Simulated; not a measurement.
```sh
dft run in.yaml --threads 2 --pin off --events-out ev --progress --plain --max-ram 4352MiB
```

```yaml
crystal:
  periodic: [false, false, false]
  atoms:
    - {symbol: B, position_ang: [0.540400, -1.143810, 0.496192]}
    - {symbol: C, position_ang: [1.115293, -2.327315, 1.145794]}
    - {symbol: Ge, position_ang: [-0.259896, 0.534110, -0.297132]}
    - {symbol: H, position_ang: [-1.595548, 0.256394, -0.997616]}
    - {symbol: H, position_ang: [0.708043, 1.229861, -1.261928]}
    - {symbol: H, position_ang: [-0.508291, 1.450769, 0.914689]}
basis:
  gaussian: {orbitals: def2-TZVPP}
hamiltonian: {xc: {name: B3LYP}, dispersion: d4}
```

What structure does this define?

Formula CH₃BGe. Coordination: 1 B linear; 1 Ge tetrahedral.

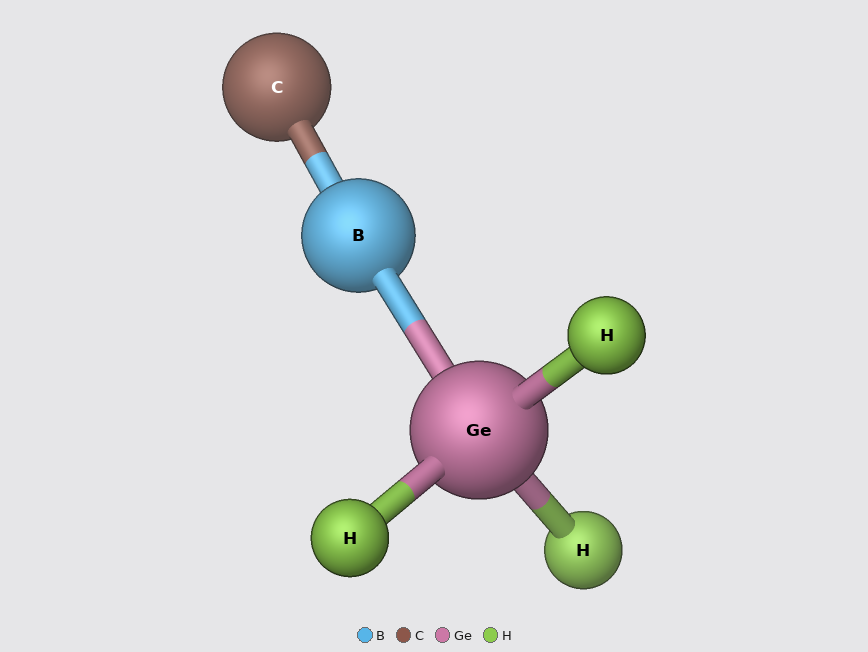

Timing: the B3LYP-D4/def2-TZVPP run behind this (6 atoms in its input) took 11 s of wall time on 2 threads of Arm Neoverse V1. The host was shared with other jobs. The program was a development build.
